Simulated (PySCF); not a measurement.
# One shape, several levels: C3H4O (SMILES OC1C=C1)

We compute a comparison of 6 runs (HF/3-21G, HF/def2-SVP, HF/aug-cc-pVDZ, BLYP/STO-3G, B3LYP/6-31G*, CCSD(T)/3-21G) of C3H4O. The job is set up through a Python script.

The results are computed with PySCF 2.14.0.

## 1. Starting point

The species is C3H4O (8 atoms), meant as a singlet with charge 0. SMILES: `OC1C=C1`. The coordinates come from a PBE0-D4/def2-TZVP relaxation. This is one conformer, not always the lowest.

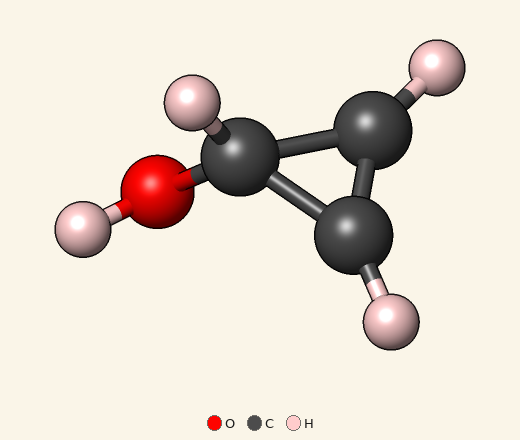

Viewed from a chosen angle; oxygen red, carbon dark grey, hydrogen pink.

## 2. Energy and forces at HF/3-21G (run 1)

Input file run.py:

```python
# OC1C=C1
import pyscf.grad
from pyscf import gto, scf

mol = gto.Mole()
mol.atom = '''
O       -0.597200       0.916700      -1.111900
C       -0.057900       0.464200       0.105400
C        1.028700      -0.519500       0.034500
C       -0.111200      -0.974700       0.451300
H       -1.441500       1.337200      -0.929800
H       -0.069800       1.234900       0.878700
H        2.052300      -0.702700      -0.248500
H       -0.711100      -1.813300       0.764600
'''
mol.max_memory = 1860
mol.verbose = 3
mol.basis = '3-21g'
mol.spin = 0
mol.build()

hf = scf.RHF(mol)
hf.conv_tol = 1e-10
hf.kernel()
if not hf.converged:
    hf = hf.newton().run(hf.mo_coeff, hf.mo_occ)

etot = hf.e_tot
print('E = %.10f Eh' % etot)
grad = hf.Gradients().kernel()
dip = hf.dip_moment()
pop, q = hf.mulliken_pop()
```

On the command line:

```bash
$ OMP_NUM_THREADS=1 python run.py
```

The log of the run:

```text
converged SCF energy = -189.596823227965
E = -189.5968232280 Eh
--------------- RHF gradients ---------------
         x                y                z
0 O     0.0028830985    -0.0049016364     0.0090381558
1 C    -0.0019820522    -0.0183869756    -0.0146453019
2 C    -0.0126580873     0.0129801597     0.0008798017
3 C     0.0000404354     0.0173140967    -0.0059359086
4 H     0.0073666361    -0.0031388540     0.0045235714
5 H    -0.0012059338     0.0093469920     0.0059577913
6 H     0.0138973473    -0.0024270866    -0.0041698593
7 H    -0.0083414439    -0.0107866958     0.0043517496
----------------------------------------------
Dipole moment(X, Y, Z, Debye): -0.67064, -0.33582,  1.72983
 ** Mulliken pop  **
pop of  0 O 1s            1.98594
pop of  0 O 2s            0.41358
pop of  0 O 3s            1.50439
pop of  0 O 2px           0.64274
pop of  0 O 2py           0.79504
pop of  0 O 2pz           0.66806
pop of  0 O 3px           0.79419
pop of  0 O 3py           0.97167
pop of  0 O 3pz           0.89818
pop of  1 C 1s            1.98733
pop of  1 C 2s            0.37085
pop of  1 C 3s            0.89778
pop of  1 C 2px           0.54380
pop of  1 C 2py           0.54002
pop of  1 C 2pz           0.49032
pop of  1 C 3px           0.41203
pop of  1 C 3py           0.34272
pop of  1 C 3pz           0.31988
pop of  2 C 1s            1.98757
pop of  2 C 2s            0.39864
pop of  2 C 3s            0.93422
pop of  2 C 2px           0.60712
pop of  2 C 2py           0.57283
pop of  2 C 2pz           0.43785
pop of  2 C 3px           0.39799
pop of  2 C 3py           0.38503
pop of  2 C 3pz           0.51235
pop of  3 C 1s            1.98756
pop of  3 C 2s            0.39691
pop of  3 C 3s            0.93079
pop of  3 C 2px           0.60888
pop of  3 C 2py           0.56759
pop of  3 C 2pz           0.43789
pop of  3 C 3px           0.34185
pop of  3 C 3py           0.46560
pop of  3 C 3pz           0.51643
pop of  4 H 1s            0.43571
pop of  4 H 2s            0.19385
pop of  5 H 1s            0.48303
pop of  5 H 2s            0.32471
pop of  6 H 1s            0.45831
pop of  6 H 2s            0.28932
pop of  7 H 1s            0.45806
pop of  7 H 2s            0.29137
 ** Mulliken atomic charges  **
charge of    0O =     -0.67379
charge of    1C =      0.09528
charge of    2C =     -0.23362
charge of    3C =     -0.25350
charge of    4H =      0.37043
charge of    5H =      0.19227
charge of    6H =      0.25236
charge of    7H =      0.25056
```

Wall time 1.6 s (1 thread of Intel Xeon at 2.70GHz, shared host); peak memory 0.12 GiB.

## 3. Energy and gradient at HF/def2-SVP (run 2)

Input file input.py:

```python
import pyscf.grad
from pyscf import gto, scf

molecule = gto.Mole()
molecule.atom = [
    ('O', (-0.597200, 0.916700, -1.111900)),
    ('C', (-0.057900, 0.464200, 0.105400)),
    ('C', (1.028700, -0.519500, 0.034500)),
    ('C', (-0.111200, -0.974700, 0.451300)),
    ('H', (-1.441500, 1.337200, -0.929800)),
    ('H', (-0.069800, 1.234900, 0.878700)),
    ('H', (2.052300, -0.702700, -0.248500)),
    ('H', (-0.711100, -1.813300, 0.764600)),
]
molecule.verbose = 4
molecule.spin = 0
molecule.charge = 0
molecule.basis = 'def2-svp'
molecule.max_memory = 1860
molecule.build()

mf = scf.RHF(molecule)
mf.conv_tol = 1e-10
mf.kernel()
if not mf.converged:
    mf = mf.newton().run(mf.mo_coeff, mf.mo_occ)

etot = mf.e_tot
print('E = %.10f Eh' % etot)
grad = mf.Gradients().kernel()
dip = mf.dip_moment()
pop, q = mf.mulliken_pop()
```

On the command line:

```bash
$ OMP_NUM_THREADS=1 python input.py
```

The log of the run:

```text
PySCF version 2.14.0

[... 64 lines left out ...]
converged SCF energy = -190.54162723222
[... 12 lines left out ...]
Dipole moment(X, Y, Z, Debye): -0.61476, -0.28405,  1.52534
[... 85 lines left out ...]
charge of    7H =      0.06466
```

Wall time 7.2 s (1 thread of Intel Xeon at 2.70GHz, shared host); peak memory 0.15 GiB.

Runs 3 to 5 aren't shown in full; the table further down has their settings and results.

## 4. The energy at CCSD(T)/3-21G (run 6)

Input file geometry.xyz:

```xyz
8

O     -0.597200     0.916700    -1.111900
C     -0.057900     0.464200     0.105400
C      1.028700    -0.519500     0.034500
C     -0.111200    -0.974700     0.451300
H     -1.441500     1.337200    -0.929800
H     -0.069800     1.234900     0.878700
H      2.052300    -0.702700    -0.248500
H     -0.711100    -1.813300     0.764600
```

Input file input.py:

```python
from pyscf import gto, cc

mol = gto.Mole()
mol.atom = 'geometry.xyz'
mol.verbose = 4
mol.max_memory = 1860
mol.basis = '3-21g'
mol.build()

hf = mol.RHF()
hf.conv_tol = 1e-10
hf.kernel()
if not hf.converged:
    hf = hf.newton().run(hf.mo_coeff, hf.mo_occ)

mycc = cc.CCSD(hf, frozen=4)
mycc.kernel()
e_t = mycc.ccsd_t()
e_tot = mycc.e_tot + e_t
print('E = %.10f Eh' % e_tot)
dip = hf.dip_moment()
pop, q = hf.mulliken_pop()
```

On the command line:

```bash
$ OMP_NUM_THREADS=1 python input.py
```

The log of the run:

```text
PySCF version 2.14.0

[... 64 lines left out ...]
converged SCF energy = -189.596823227965
[... 12 lines left out ...]
Init t2, MP2 energy = -189.978116921177  E_corr(MP2) -0.381293693211619
[... 12 lines left out ...]
CCSD converged
[... 3 lines left out ...]
Dipole moment(X, Y, Z, Debye): -0.67064, -0.33582,  1.72983
[... 53 lines left out ...]
charge of    7H =      0.25056
```

Run time: 2.8 s. Hardware: 1 thread of Intel Xeon at 2.70GHz, shared host; peak memory 0.14 GiB.

## 5. The series

```tsv
run	level	integration grid	task	energy (Eh)	dipole moment (D) of the reference	HOMO energy (eV)	LUMO energy (eV)	wall time
1	HF/3-21G	–	gradient	-189.596823	1.89	-10.30	4.76	1.6 s
2	HF/def2-SVP	–	gradient	-190.541627	1.67	-10.42	4.42	7.2 s
3	HF/aug-cc-pVDZ	–	gradient	-190.713258	1.65	-10.40	0.99	23 s
4	BLYP/STO-3G	5	gradient	-189.232413	1.13	-1.92	2.13	13 s
5	B3LYP/6-31G* (spherical functions)	5	gradient	-191.829033	1.50	-6.71	0.40	33 s
6	CCSD(T)/3-21G	–	energy	-190.018303	1.89	-10.30	4.76	2.8 s
```

## 6. Outcome

| quantity | value |
| --- | --- |
| run 6: total energy | -190.01830 Eh |
| run 6: dipole moment (Hartree–Fock density) | 1.89 D |
| run 6: HOMO energy (Hartree–Fock orbitals) | -10.30 eV |
| run 6: LUMO energy (Hartree–Fock orbitals) | 4.76 eV |
| run 6: HOMO–LUMO gap (Hartree–Fock orbitals) | 15.06 eV |
| run 6: correlation energy (4 core orbitals frozen) | -421.5 mEh |
| run 6: (T) correction | -12.14 mEh |
| run 6: T1 diagnostic | 0.010 |

**Reading.** Over runs 1, 2, 3, 4, 5 the dipole moment (its size) runs from 1.13 D (BLYP/STO-3G) to 1.89 D (HF/3-21G). The two ends differ in method and basis. Over runs 1, 2, 3, 4, 5 the HOMO–LUMO gap runs from 4.06 eV (BLYP/STO-3G) to 15.06 eV (HF/3-21G). Totals of different functionals can't be ranked against each other. In run 4 the basis is minimal, so the values are rough. All runs together took 81 s, the longest 33 s.
